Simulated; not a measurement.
**Si3O: phonon spectrum**

This session takes Si3O and sets out to compute its response, relax to small forces and stress and compute the phonon dispersion and the harmonic thermodynamics.

Computed with an electronic-structure code (DFT PBE, scalar-relativistic, plane waves, PAW, unless a step's input says otherwise).

3 further runs of the same task are left out: 3 set aside as unsound or not needed.

## (1) The structure to begin with

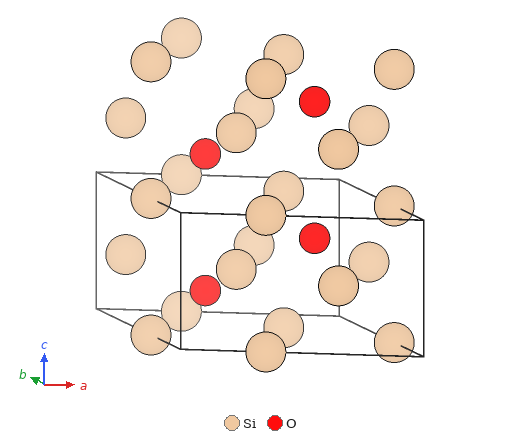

Start, viewed slightly off an axis; silicon light orange, oxygen red. 1×1×2 cells are drawn. Atoms on the faces are drawn again on the opposite ones.

Structure file:

```xyz
8
Lattice="6.1418 0.0000 0.0000 -3.0709 5.3190 0.0000 0.0000 0.0000 3.4503" Properties=species:S:1:pos:R:3 pbc="T T T"
Si    2.1529    0.0000    0.0000
Si    1.0764    1.8645    1.7251
Si   -1.0764    1.8645    0.0000
Si    3.9889    0.0000    1.7251
Si    1.9945    3.4545    0.0000
Si   -1.9945    3.4545    1.7251
O     0.0000    3.5460    0.8626
O     3.0709    1.7730    2.5877
```

The cell was made up by rule, so the compound may not exist in this form.

It is the result of an earlier relaxation at this level (volume 14.09 Å³/atom; gap on the mesh: none (metal)).

The cell was built by a swap of Zr by Si in Zr3O; it need not be the stable form of this composition.

## (2) A stricter relaxation, with the smearing for a metal

Response functions are second derivatives at a minimum, so forces and stress are first brought close to zero on the mesh and occupations that the response runs use.

input.yaml

```yaml
crystal:
  lattice:
    - [6.1417993699, 0.0, 0.0]
    - [-3.0708996849, 5.3189542793, 0.0]
    - [0.0, 0.0, 3.4502947368]
  atoms:
    - { symbol: Si, position: [0.3505312085, 0.0, 0.0] }
    - { symbol: Si, position: [0.3505312085, 0.3505312085, 0.5] }
    - { symbol: Si, position: [0.0, 0.3505312085, 0.0] }
    - { symbol: Si, position: [0.6494687915, 0.0, 0.5] }
    - { symbol: Si, position: [0.6494687915, 0.6494687915, 0.0] }
    - { symbol: Si, position: [0.0, 0.6494687915, 0.5] }
    - { symbol: O, position: [0.3333333333, 0.6666666667, 0.25] }
    - { symbol: O, position: [0.6666666667, 0.3333333333, 0.75] }
basis:
  ecutwfc: 420
kpoints:
  mp_grid: { grid: [6, 6, 12] }
hamiltonian:
  xc: pbe
scf:
  occupations: { method: fermi_dirac, width: 0.15 }
output:
  forces: true
  stress: true
  eigenvalues: true
relax:
  adjacent_minimum: "off"
  f_tol: 0.001
  max_steps: 60
  cell: { stress_tol: 0.01 }
```

Command:

```bash
$ dft run input.yaml --threads 4 --pin off --max-ram 12288MiB --backend cpu --events-out ev --progress --plain --runs-dir out
```

Output:

```text
Warning: RAYON_NUM_THREADS=4 ignored (pool sized by the plan → 4); use --threads N
band count auto-derived: 27 (N_el = 36.0; filled up to band 18; 26 by the electrons, moments and atoms)
Engine: dft, x86_64-unknown-linux-gnu
Pseudopotentials: kind: paw
Pseudopotential: Si, paw, valence charge 4, recommended cutoff 420 eV (normal), Si.paw
Pseudopotential: O, paw, valence charge 6, recommended cutoff 420 eV (normal), O.paw
Functional definition: PBE
  parameter kappa = 0.804
  parameter beta = 0.06672455060314922
  exchange = pbe_x(kappa = kappa, mu = beta*pi^2/3)
  correlation = pbe_c(beta = beta)
Crystal: 8 atoms, lattice volume = 112.714 Å³
Basis set: ecut = 420 eV, 2225 PW (Γ), exchange–correlation on 90×90×48 points (8 copies of the dense FFT grid, shifted against one another)
Bands: 27, of which v1, the nominal top of the filled ones, is band 18 counted from 1 (17 counted from 0)
Symmetry: 12 space group operations
Space group: P6322 (ITA 182), of the structure as read, at distance tolerance 4.8e-5 Å
k-points: 49 of 432 (time reversal used)
Non-local potential: Si, projectors of the file, l = 0: 2, l = 1: 2, l = 2: 2
Non-local potential: O, projectors of the file, l = 0: 2, l = 1: 2, l = 2: 1
PAW form: soft (Blöchl's): semilocal exchange-correlation on the pseudo side does not see the compensation charge
PAW one-centre angular grid: Si, 110 points (default); XC on 64 Gauss nodes
PAW one-centre angular grid: O, 110 points (default); XC on 64 Gauss nodes
Initial density: superposition of atomic densities (neutral atoms: chi_scale 0, normalization atom), corrected by the library's trained network
Initial wavefunctions: pseudopotential atomic-orbital guess
Functional: x = pbe(κ = 0.804, μ = 0.2195149727645171), c = pbe(β = 0.06672455060314922)
SCF iter   1: F=—  HF=-4943.355822 eV  |F-HF|=—  |Δ(HF+E_count)|=         —  Δρ=6.37e-3  dr2=4.63e-2  ethr=1.77e-3  ⟨swp⟩=7.1  Hψ=7318  notcnv=0  defer=1
preconditioner: auto → Kerker (q_TF=auto, 2.256 Å⁻¹)  [metal: Δε(μ)=0.047 eV  Ē_g=9.878 eV  σ=0.150 eV  W_gap=0.08  n_scr=26 (ndim 8)  ℏωp=21.0 eV  f_vac=0.000  D(μ)=2.59/eV (n_scr^D=8)]
SCF iter   2: F=—  HF=-4943.352241 eV  |F-HF|=—  |Δ(HF+E_count)|=   3.58e-3  Δρ=3.06e-3  dr2=1.34e-2  ethr=1.29e-4  ⟨swp⟩=1.0  Hψ=1718  notcnv=0
SCF iter   3: F=—  HF=-4943.350684 eV  |F-HF|=—  |Δ(HF+E_count)|=   1.56e-3  Δρ=5.57e-4  dr2=1.13e-3  ethr=3.73e-5  ⟨swp⟩=1.9  Hψ=1800  notcnv=0
SCF iter   4: F=—  HF=-4943.350477 eV  |F-HF|=—  |Δ(HF+E_count)|=   2.07e-4  Δρ=1.65e-4  dr2=6.36e-5  ethr=3.13e-6  ⟨swp⟩=2.6  Hψ=1937  notcnv=0
SCF iter   5: F=—  HF=-4943.350466 eV  |F-HF|=—  |Δ(HF+E_count)|=   1.12e-5  Δρ=4.24e-5  dr2=3.47e-6  ethr=1.77e-7  ⟨swp⟩=2.3  Hψ=1951  notcnv=0
SCF iter   6: F=—  HF=-4943.350467 eV  |F-HF|=—  |Δ(HF+E_count)|=   1.32e-6  Δρ=9.29e-6  dr2=1.15e-7  ethr=9.65e-9  ⟨swp⟩=2.0  Hψ=1912  notcnv=0
SCF iter   7: F=-4943.350467 eV  HF=-4943.350467 eV  |F-HF|=6.37e-11  |Δ(HF+E_count)|=   5.95e-8  Δρ=1.67e-6  dr2=4.59e-9  ethr=2.78e-10  ⟨swp⟩=5.7  Hψ=5653  notcnv=0
SCF 1 converged in 7 iterations: F = -4943.350467 eV  dr2 = 4.59e-9
relax step   1: F+E_penalty+E_count = -4943.35046721 eV  Δ(F+E_penalty+E_count) = +0.000e0 eV  max|allowed force component| = 1.107e-2 eV/Å  Δτ_max = 0.0000 Å  P = +0.187 GPa  Ω = 112.714 Å³  (7 SCF iters, dr2 threshold 1.00e-7 eV, accepted)
Crystal: 8 atoms, lattice volume = 113.136 Å³
Initial density: handed on by an earlier stage of this run
Initial wavefunctions: those handed on with the density
iter 1 solved again at ethr=1.56e-6 eV; its pass at ethr=3.10e-3 eV (dr2=5.63e-4 eV) is discarded
SCF iter   1: F=—  HF=-4943.352201 eV  |F-HF|=—  |Δ(HF+E_count)|=         —  Δρ=6.86e-4  dr2=4.86e-4  ethr=1.56e-6  ⟨swp⟩=2.4  Hψ=7286  notcnv=0
preconditioner: auto → Kerker (q_TF=auto, 2.254 Å⁻¹)  [metal: Δε(μ)=0.048 eV  Ē_g=9.909 eV  σ=0.150 eV  W_gap=0.08  n_scr=26 (ndim 8)  ℏωp=20.9 eV  f_vac=0.000  D(μ)=2.59/eV (n_scr^D=8)]
SCF iter   2: F=—  HF=-4943.352146 eV  |F-HF|=—  |Δ(HF+E_count)|=   5.57e-5  Δρ=3.61e-4  dr2=1.40e-4  ethr=1.35e-6  ⟨swp⟩=1.0  Hψ=1323  notcnv=0
SCF iter   3: F=—  HF=-4943.352135 eV  |F-HF|=—  |Δ(HF+E_count)|=   1.08e-5  Δρ=7.47e-5  dr2=7.88e-6  ethr=3.90e-7  ⟨swp⟩=1.0  Hψ=1323  notcnv=0
iter 4 did not close the SCF: its close was put off for the readings that it lacked (scf_convergence_deferred on its scf_iter line)
SCF iter   4: F=-4943.352135 eV  HF=-4943.352135 eV  |F-HF|=4.18e-8  |Δ(HF+E_count)|=   1.59e-7  Δρ=1.86e-5  dr2=5.59e-7  ethr=2.19e-8  ⟨swp⟩=2.3  Hψ=1915  notcnv=0
iter 5 did not close the SCF: its close was put off for the readings that it lacked (scf_convergence_deferred on its scf_iter line)
SCF iter   5: F=-4943.352135 eV  HF=-4943.352135 eV  |F-HF|=6.38e-10  |Δ(HF+E_count)|=   1.48e-7  Δρ=3.67e-6  dr2=1.79e-8  ethr=1.55e-9  ⟨swp⟩=2.3  Hψ=2059  notcnv=0
SCF iter   6: F=-4943.352135 eV  HF=-4943.352135 eV  |F-HF|=2.40e-10  |Δ(HF+E_count)|=   5.76e-9  Δρ=9.00e-7  dr2=1.97e-9  ethr=4.97e-11  ⟨swp⟩=1.6  Hψ=3911  notcnv=0
SCF 2 converged in 6 iterations: F = -4943.352135 eV  dr2 = 1.97e-9
relax step   2: F+E_penalty+E_count = -4943.35213488 eV  Δ(F+E_penalty+E_count) = -1.668e-3 eV  max|allowed force component| = 2.250e-2 eV/Å  Δτ_max = 0.0018 Å  P = -0.085 GPa  Ω = 113.136 Å³  energy of the carried Pulay correction = -5.476e-4 eV  (6 SCF iters, dr2 threshold 8.00e-7 eV, accepted)
Crystal: 8 atoms, lattice volume = 113.195 Å³
iter 1 solved again at ethr=2.96e-7 eV; its pass at ethr=3.10e-3 eV (dr2=1.07e-4 eV) is discarded
SCF iter   1: F=—  HF=-4943.352332 eV  |F-HF|=—  |Δ(HF+E_count)|=         —  Δρ=2.69e-4  dr2=9.79e-5  ethr=2.96e-7  ⟨swp⟩=2.4  Hψ=6846  notcnv=0
preconditioner: auto → Kerker (q_TF=auto, 2.254 Å⁻¹)  [metal: Δε(μ)=0.046 eV  Ē_g=9.913 eV  σ=0.150 eV  W_gap=0.08  n_scr=26 (ndim 8)  ℏωp=20.9 eV  f_vac=0.000  D(μ)=2.58/eV (n_scr^D=8)]
SCF iter   2: F=—  HF=-4943.352309 eV  |F-HF|=—  |Δ(HF+E_count)|=   2.28e-5  Δρ=1.43e-4  dr2=2.84e-5  ethr=2.72e-7  ⟨swp⟩=1.0  Hψ=1323  notcnv=0
SCF iter   3: F=—  HF=-4943.352307 eV  |F-HF|=—  |Δ(HF+E_count)|=   1.30e-6  Δρ=2.35e-5  dr2=5.97e-7  ethr=7.88e-8  ⟨swp⟩=2.0  Hψ=1737  notcnv=0
iter 4 did not close the SCF: its close was put off for the readings that it lacked (scf_convergence_deferred on its scf_iter line)
SCF iter   4: F=-4943.352307 eV  HF=-4943.352307 eV  |F-HF|=4.80e-9  |Δ(HF+E_count)|=   4.71e-9  Δρ=6.19e-6  dr2=4.70e-8  ethr=1.66e-9  ⟨swp⟩=2.2  Hψ=2109  notcnv=0
iter 5 did not close the SCF: its close was put off for the readings that it lacked (scf_convergence_deferred on its scf_iter line)
SCF iter   5: F=-4943.352307 eV  HF=-4943.352307 eV  |F-HF|=5.00e-10  |Δ(HF+E_count)|=   9.34e-9  Δρ=1.02e-6  dr2=1.44e-9  ethr=1.30e-10  ⟨swp⟩=2.4  Hψ=2157  notcnv=0
SCF iter   6: F=-4943.352307 eV  HF=-4943.352307 eV  |F-HF|=1.18e-11  |Δ(HF+E_count)|=  6.79e-10  Δρ=2.12e-7  dr2=7.79e-11  ethr=3.99e-12  ⟨swp⟩=1.7  Hψ=4023  notcnv=0
SCF 3 converged in 6 iterations: F = -4943.352307 eV  dr2 = 7.79e-11
relax step   3: F+E_penalty+E_count = -4943.35230741 eV  Δ(F+E_penalty+E_count) = -1.725e-4 eV  max|allowed force component| = 1.710e-2 eV/Å  Δτ_max = 0.0017 Å  P = -0.059 GPa  Ω = 113.195 Å³  energy of the carried Pulay correction = -6.229e-4 eV  (6 SCF iters, dr2 threshold 4.85e-8 eV, accepted)
[... 11 lines left out ...]
relax step   4: F+E_penalty+E_count = -4943.35237012 eV  Δ(F+E_penalty+E_count) = -6.271e-5 eV  max|allowed force component| = 6.375e-3 eV/Å  Δτ_max = 0.0030 Å  P = -0.010 GPa  Ω = 113.285 Å³  energy of the carried Pulay correction = -7.399e-4 eV  (6 SCF iters, dr2 threshold 1.83e-8 eV, accepted)
[... 11 lines left out ...]
relax step   5: F+E_penalty+E_count = -4943.35219642 eV  Δ(F+E_penalty+E_count) = +1.737e-4 eV  max|allowed force component| = 2.611e-3 eV/Å  Δτ_max = 0.0021 Å  P = -0.062 GPa  Ω = 113.441 Å³  energy of the carried Pulay correction = -9.416e-4 eV  (6 SCF iters, dr2 threshold 6.56e-9 eV, accepted)
[... 12 lines left out ...]
relax step   6: F+E_penalty+E_count = -4943.35230937 eV  Δ(F+E_penalty+E_count) = -1.130e-4 eV  max|allowed force component| = 7.339e-5 eV/Å  Δτ_max = 0.0001 Å  P = +0.000 GPa  Ω = 113.366 Å³  energy of the carried Pulay correction = -8.441e-4 eV  (6 SCF iters, dr2 threshold 1.27e-8 eV, accepted)
[... 17 lines left out ...]
relax step   7: F+E_penalty+E_count = -4943.35342004 eV  Δ(F+E_penalty+E_count) = -1.111e-3 eV  max|allowed force component| = 6.390e-5 eV/Å  Δτ_max = 0.0000 Å  P = +0.018 GPa  Ω = 113.366 Å³  stress off target by 6.61e-2 GPa  SCF on the basis re-selected at this cell (its energy is not comparable with the rows above)  (9 SCF iters)
[... 13 lines left out ...]
relax step   8: F+E_penalty+E_count = -4943.35336942 eV  Δ(F+E_penalty+E_count) = +5.062e-5 eV  max|allowed force component| = 2.010e-5 eV/Å  Δτ_max = 0.0004 Å  P = +0.001 GPa  Ω = 113.407 Å³  energy of the carried Pulay correction = -6.760e-5 eV  (6 SCF iters, dr2 threshold 1.09e-8 eV, accepted)
iter 1 solved again at ethr=1.90e-7 eV; its pass at ethr=3.10e-3 eV (dr2=6.84e-5 eV) is discarded
SCF iter   1: F=—  HF=-4943.353442 eV  |F-HF|=—  |Δ(HF+E_count)|=         —  Δρ=3.30e-6  dr2=1.78e-9  ethr=1.90e-7  ⟨swp⟩=3.0  Hψ=10672  notcnv=0
eigensolver tolerance schedule: the retry pair's looser diagonalisation over-reported the residual by 38358.88 of it (diagonalisation noise at an unbounded share of the residual, at the tolerance the schedule requests for it); recorded, not acted on — ethr = c·dr2/N_el stays at c = 1.0e-1
preconditioner: auto → Kerker (q_TF=auto, 2.253 Å⁻¹)  [metal: Δε(μ)=0.047 eV  Ē_g=9.917 eV  σ=0.150 eV  W_gap=0.08  n_scr=26 (ndim 8)  ℏωp=20.9 eV  f_vac=0.000  D(μ)=2.58/eV (n_scr^D=8)]
SCF iter   2: F=—  HF=-4943.353435 eV  |F-HF|=—  |Δ(HF+E_count)|=   7.00e-6  Δρ=2.07e-6  dr2=6.28e-10  ethr=4.95e-12  ⟨swp⟩=3.4  Hψ=3298  notcnv=0
SCF iter   3: F=—  HF=-4943.353435 eV  |F-HF|=—  |Δ(HF+E_count)|=   3.04e-9  Δρ=6.79e-7  dr2=7.46e-11  ethr=1.74e-12  ⟨swp⟩=2.6  Hψ=2200  notcnv=0
SCF iter   4: F=—  HF=-4943.353435 eV  |F-HF|=—  |Δ(HF+E_count)|=  3.80e-10  Δρ=1.54e-7  dr2=4.47e-12  ethr=1.00e-12  ⟨swp⟩=1.0  Hψ=1323  notcnv=0
iter 5 did not close the SCF: its close was put off for the readings that it lacked (scf_convergence_deferred on its scf_iter line)
SCF iter   5: F=-4943.353435 eV  HF=-4943.353435 eV  |F-HF|=9.09e-13  |Δ(HF+E_count)|=  1.46e-11  Δρ=2.29e-8  dr2=2.39e-13  ethr=1.00e-12  ⟨swp⟩=1.0  Hψ=1323  notcnv=0
iter 6 did not close the SCF: its close was put off for the readings that it lacked (scf_convergence_deferred on its scf_iter line)
SCF iter   6: F=-4943.353435 eV  HF=-4943.353435 eV  |F-HF|=0.00e0  |Δ(HF+E_count)|=    0.00e0  Δρ=2.67e-9  dr2=1.49e-14  ethr=1.00e-12  ⟨swp⟩=1.0  Hψ=1323  notcnv=0
iter 7 did not close the SCF: its close was put off for the readings that it lacked (scf_convergence_deferred on its scf_iter line)
SCF iter   7: F=-4943.353435 eV  HF=-4943.353435 eV  |F-HF|=9.09e-13  |Δ(HF+E_count)|=  9.09e-13  Δρ=2.44e-9  dr2=2.75e-15  ethr=1.00e-12  ⟨swp⟩=1.0  Hψ=1323  notcnv=0
iter 8 did not close the SCF: its close was put off for the readings that it lacked (scf_convergence_deferred on its scf_iter line)
SCF iter   8: F=-4943.353435 eV  HF=-4943.353435 eV  |F-HF|=9.09e-13  |Δ(HF+E_count)|=    0.00e0  Δρ=1.12e-9  dr2=5.69e-16  ethr=1.00e-12  ⟨swp⟩=1.0  Hψ=1323  notcnv=0
SCF iter   9: F=-4943.353435 eV  HF=-4943.353435 eV  |F-HF|=0.00e0  |Δ(HF+E_count)|=    0.00e0  Δρ=4.66e-10  dr2=8.83e-17  ethr=1.00e-12  ⟨swp⟩=2.0  Hψ=3139  notcnv=0
SCF 9 converged in 9 iterations: F = -4943.353435 eV  dr2 = 8.83e-17
relax step   9: F+E_penalty+E_count = -4943.35343531 eV  Δ(F+E_penalty+E_count) = -6.589e-5 eV  max|allowed force component| = 2.049e-5 eV/Å  Δτ_max = 0.0000 Å  P = +0.002 GPa  Ω = 113.407 Å³  stress off target by 5.98e-3 GPa  SCF on the basis re-selected at this cell (its energy is not comparable with the rows above)  (9 SCF iters)
basis re-selected at this cell: Δ(F+E_penalty+E_count) = -6.589e-5 eV, ΔP = +0.001 GPa vs the last step (what re-selecting the basis moved, of the pressure what is left beyond the Pulay correction that the steps carried, after the strain that the cell walked since its last selection, with what the two solves' SCF thresholds leave and, on support functions, any second-order correction that the steps lacked; it is no measure of the basis error at this ecutwfc). This SCF's stress stands 5.98e-3 GPa from its target on what of the cell is left free (relax.cell.stress_tol is 1.00e-2 GPa) and its largest allowed force component is 2.05e-5 eV/Å (relax.f_tol is 1.00e-3 eV/Å): within both
SCF converged after 9 iterations
Free energy (F): -4943.353435 eV
Harris-Foulkes:  -4943.353435 eV  (|F-HF|=0.00e0)
Internal energy: -4943.157575 eV  (E = F + TS)
E sigma→0 (E₀):  -4943.255505 eV
Entropy (-TS):   -0.195861 eV (-24.483 meV/atom)
Fermi energy:    8.811673 eV
--- Per-component energies (eV) ---
  E_band       = 64.852802
  E_kinetic    = 588.064602
  E_local      = -1054.214296  (includes V_loc(G=0)·N_el)
  E_nonlocal   = 248.688531
  E_hartree    = 416.282884
  E_xc         = -479.435757
  E_vxc        = -469.697136  (∫ρ·V_xc dr)
  E_paw        = -3386.885397  (= ΣΔE_a)
  E_vpaw       = -80.559430  (= ΣTr[D̂ρ^β])
  E_aug_tail   = 0.004763  (compensation charges beyond the density's cutoff)
  E_ewald      = -1275.662905
  E_smearing   = -0.195861  (= −TS)
  E_closure    = 0.000000  (closes the sum)
  Σ components = -4943.353435   (vs F -4943.353435, Δ=0.00e0)
--- Forces (eV/Å), atoms counted from 1 ---
  atom   1  Si     0.00002049    -0.00000000    -0.00000000
  atom   2  Si     0.00001024     0.00001774     0.00000000
  atom   3  Si    -0.00001024     0.00001774     0.00000000
  atom   4  Si    -0.00002049     0.00000000     0.00000000
  atom   5  Si    -0.00001024    -0.00001774     0.00000000
  atom   6  Si     0.00001024    -0.00001774     0.00000000
  atom   7  O     -0.00000000    -0.00000000    -0.00000000
  atom   8  O      0.00000000     0.00000000     0.00000000
  max |Σ_I F_I| component: 1.11e-16 eV/Å
--- Stress (GPa, compression-positive) ---
       -0.000187      -0.000000       0.000000
       -0.000000      -0.000187       0.000000
       -0.000000       0.000000       0.005976
  P = ⅓ Tr σ = 0.0019 GPa (0.019 kbar)
--- Band table (eV; the first three rows and the last of 49) ---
  k-point 0: bands = ["-11.7216", "-11.2825", "-1.8181", "-1.8181", "-1.5797", "-0.1891", "-0.1891", "3.1824", "3.8739", "4.0281", "4.0281", "5.4571", "5.8075", "6.4986", "6.4986", "9.0774", "9.0774", "9.0815", "10.1551", "10.4009", "10.4009", "11.8112", "11.8112", "12.4760", "12.4760", "12.8884", "13.2092"]
  k-point 1: bands = ["-11.7021", "-11.2770", "-1.7673", "-1.7359", "-1.5512", "-0.1727", "-0.0927", "2.7960", "3.7534", "3.8779", "4.1027", "5.6422", "6.1477", "6.2817", "6.5661", "8.5884", "9.1206", "9.1483", "9.5648", "9.8306", "10.5337", "10.6673", "11.1898", "13.1763", "13.2796", "13.4345", "14.0593"]
  k-point 2: bands = ["-11.6467", "-11.2634", "-1.5881", "-1.5210", "-1.4684", "-0.0602", "0.1157", "2.0179", "3.5264", "3.6248", "4.0986", "5.8935", "6.0815", "6.4555", "6.5457", "8.0957", "8.5016", "8.8803", "9.1894", "9.2504", "9.5465", "10.2218", "11.0027", "13.3592", "14.4024", "14.7426", "14.7923"]
  k-point 48: bands = ["-11.3019", "-11.3019", "-1.0896", "-1.0896", "-0.3854", "-0.3854", "1.7992", "1.7992", "2.3377", "2.3377", "3.9750", "3.9750", "6.3581", "6.3581", "6.3673", "6.3673", "7.3150", "7.3150", "7.5664", "7.5664", "9.9965", "9.9965", "12.2903", "12.2903", "12.6983", "12.6983", "14.6205"]
--- Relaxed structure (7 steps of the walk, 7 accepted, 2 SCFs on fresh bases) ---
  F+E_penalty+E_count = -4943.35343531 eV   max|allowed force component| = 2.049e-5 eV/Å   (the final SCF, on the basis selected at the relaxed cell)
  cell:  # Å, volume = 113.4067 Å³
    - [6.131280955203489, -2.8818027998281125e-11, 2.4232364367572003e-34]
    - [-3.0656404775767876, 5.309845064960349, -9.907146064099097e-35]
    - [9.170916292616444e-35, -2.178092619496405e-34, 3.4834198385301707]
  atoms:
    - { symbol: Si, position: [0.35196370542660477, 7.035627230401077e-20, 1.620863797758577e-33] }
    - { symbol: Si, position: [0.3519637054266049, 0.35196370542660493, 0.4999999999999999] }
    - { symbol: Si, position: [2.7755575615628914e-17, 0.3519637054266049, -2.4681897490796186e-33] }
    - { symbol: Si, position: [0.6480362945733953, 3.4984973928950137e-22, 0.4999999999999999] }
    - { symbol: Si, position: [0.6480362945733953, 0.6480362945733953, -1.5775160074741173e-35] }
    - { symbol: Si, position: [-5.551115123125783e-17, 0.6480362945733952, 0.4999999999999999] }
    - { symbol: O, position: [0.3333333333333333, 0.6666666666666669, 0.24999999999999994] }
    - { symbol: O, position: [0.6666666666666669, 0.33333333333333337, 0.7499999999999998] }
```

Wall time 24 s (4 threads of Oxide Virtual Turin-like (Zen 5), shared host); peak memory 0.53 GiB.

Relaxation path:

| step | E - E(step 1) (eV/cell) | largest force component (eV/Å) | pressure (GPa) | volume (Å³) |
| --- | --- | --- | --- | --- |
| 1 | 0.0000 | 0.0111 | 0.19 | 112.71 |
| 2 | -0.0017 | 0.0225 | -0.09 | 113.14 |
| 3 | -0.0018 | 0.0171 | -0.06 | 113.19 |
| 4 | -0.0019 | 0.0064 | -0.01 | 113.28 |
| 5 | -0.0017 | 0.0026 | -0.06 | 113.44 |
| 6 | -0.0018 | 0.0001 | 0.00 | 113.37 |
| 7 | -0.0030 | 0.0001 | 0.02 | 113.37 |
| 8 | -0.0029 | 0.0000 | 0.00 | 113.41 |
| 9 | -0.0030 | 0.0000 | 0.00 | 113.41 |

Step 1 is the start. Steps 7, 9 each repeat the geometry before them on a plane-wave basis chosen anew, so the energy can jump there without any move.

|  | before | after | change |
| --- | --- | --- | --- |
| a (Å) | 6.142 | 6.131 | -0.2 % |
| b (Å) | 6.142 | 6.131 | -0.2 % |
| c (Å) | 3.450 | 3.483 | +1.0 % |
| volume (Å³/atom) | 14.09 | 14.18 | +0.6 % |
| shortest distance (Å) | 2.175 | 2.171 | -0.2 % |
| space group (0.01 Å) | P6_322 | P6_322 | same |

Forces and stress were held to the start's 12 operations: a distortion of lower symmetry was not tested.

[end of part 1 of 2]
